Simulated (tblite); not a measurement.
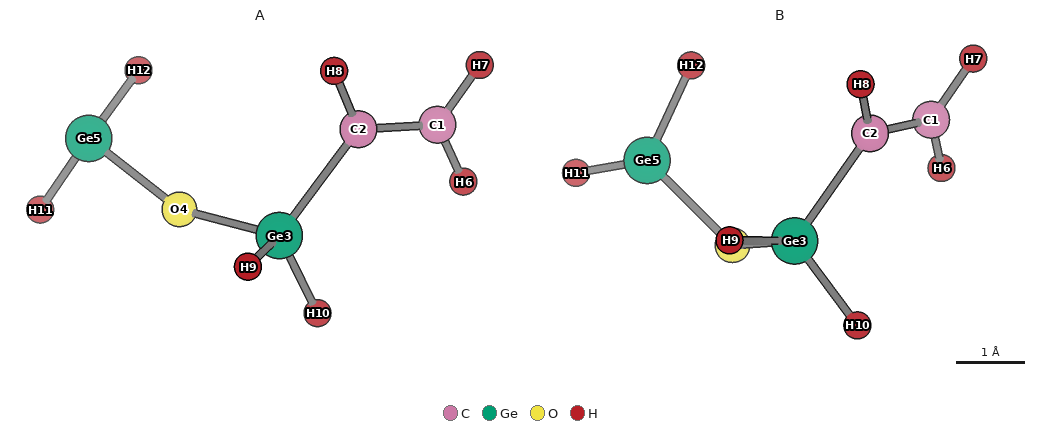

Two geometries of C$_{2}$H$_{7}$Ge$_{2}$O (multiplicity 2), drawn at one scale. One is the start of a relaxation, the other its converged end. Style: ball-and-stick. Shown at a tilt.

These are results of GFN2-xTB geometry optimisation, gas phase in tblite, not measurements. 

Question: Which geometry has the lower energy?

Answer: Structure A is the relaxed one. The energy falls by 13.7 kcal/mol in 94 geometry steps. The atom that moves furthest after the best rigid fit is H12 (1.02 Å). Largest moves by element: H 1.02 Å, O 0.96 Å, Ge 0.65 Å, C 0.51 Å. Among the contacts that change: Ge5–H12 1.549 → 1.612 Å, Ge5–H11 1.543 → 1.599 Å, Ge3–H10 1.554 → 1.508 Å, Ge3–O4 1.776 → 1.747 Å. Among the angles between lasting bonds that change: Ge3–O4–Ge5 105.9° → 154.7°, O4–Ge5–H11 110.0° → 96.7°, O4–Ge5–H12 109.4° → 101.5°. Among other motions, groups turn about C2–Ge3 by about 55°, Ge3–O4 by about 35°. Cost: 0.39 s on 1 thread of Arm Neoverse V2, on a shared host.
